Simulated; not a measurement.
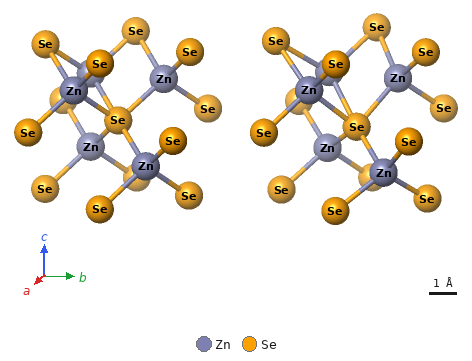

Two geometries of a defect cell of composition Zn33Se32, drawn at one scale. One is the start of a relaxation, the other its converged end. A ball-and-stick model of the atoms within 4.2 Å of the atom that moves most (axes of the cell of the calculation (origin shifted)), seen slightly off an axis.

These are results of DFT, PBEsol, PAW, plane waves, not measurements. Settings: plane-wave cutoff 420 eV; k-point mesh 1 × 1 × 1; mesh shifted by (0.25, 0.25, 0.25); no spin polarisation; atoms relaxed in a fixed cell; force threshold 0.03 eV/Å; at most 80 steps.

**Which geometry has the lower energy?**

The right one is the relaxed one. The energy falls by 1.116 eV per cell of the calculation in 6 geometry steps. The largest force component goes from 1.1 to 0.0071 eV/Å. The atom that moves furthest is a Se atom (0.28 Å along [2 2 −3]). By element the largest moves are Se 0.28 Å, Zn 0.26 Å. The cell doesn't change. Among the contacts that change: Se–Zn 2.402 → 2.649 Å, Se–Zn 2.439 → 2.652 Å, Se–Zn 2.486 → 2.699 Å, Se–Zn 2.420 → 2.539 Å. Bond angles that change, for instance: Se–Zn–Se 108.8° → 122.5°, Zn–Se–Zn 71.0° → 61.3°, Zn–Se–Zn 110.3° → 101.0°.

Run time: the PBEsol relaxation behind this (65 atoms in its input) took 27 s on one NVIDIA H100 GPU, with 4 threads of AMD EPYC 7R13. The command was `dft run in.yaml --threads 4 --pin off --max-ram 61750MiB --runs-dir r --events-out ev --progress --plain --backend cuda --devices 0, --max-vram 37GiB`. The host was shared, and the program was a development build.
